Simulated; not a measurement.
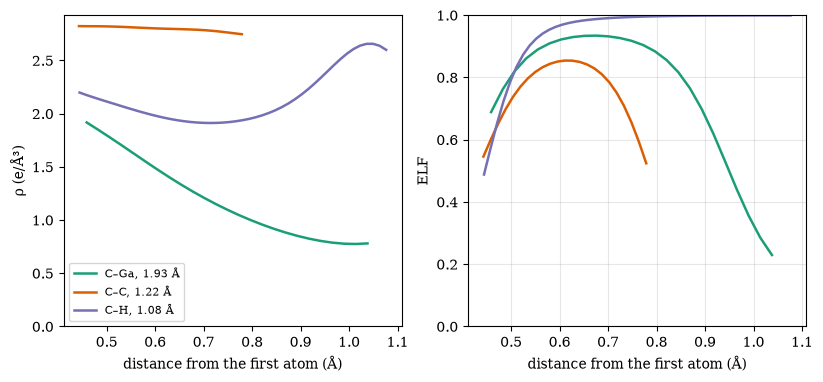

C4H7Ga (GaMe2(CCH)). Total electron density and electron localisation function along straight lines between neighbouring atoms. The curves leave out the atomic cores.

Geometry: PBE0-D4/def2-SVP.

Computed with an electronic-structure code, RKS PBE0-D4/def2-TZVP.

```xyz
12

Ga    0.0293    0.0545   -0.0008
C     1.9901   -0.0207   -0.0144
H     2.3908    0.4075    0.9191
H     2.3977    0.5819   -0.8419
H     2.3599   -1.0511   -0.1106
C    -1.0017    1.7239    0.0020
H    -0.8395    2.2684   -0.9429
H    -0.6666    2.3886    0.8143
H    -2.0793    1.5401    0.1157
C    -0.9418   -1.6144    0.0107
C    -1.5508   -2.6730    0.0206
H    -2.0881   -3.6057    0.0283
```

Question: What can be read from the curves?

Answer: C–Ga (1.93 Å): the density is about 0.79 e/Å³ at the midpoint; the ELF peaks at about 0.95 in the valence shell of C, 0.7 Å from its nucleus, and is about 0.45 at the midpoint.
C–C (1.22 Å): the density is about 2.8 e/Å³ at the midpoint; the ELF peaks at about 0.85 between the atoms; a short, multiple covalent bond.
C–H (1.08 Å): the density is about 2.1 e/Å³ at the midpoint; the ELF climbs to about 1 towards the hydrogen, as it does in any bond to H (a covalent bond by its length).

The PBE0-D4/def2-TZVP single point behind this (12 atoms in its input) needed 3 s of wall time on 4 threads of Intel Xeon Platinum 8259CL. Command: `dft run in.yaml --threads 4 --pin off --events-out ev --progress --plain --max-ram 8704MiB`. The host was shared with other jobs. The program was a development build.
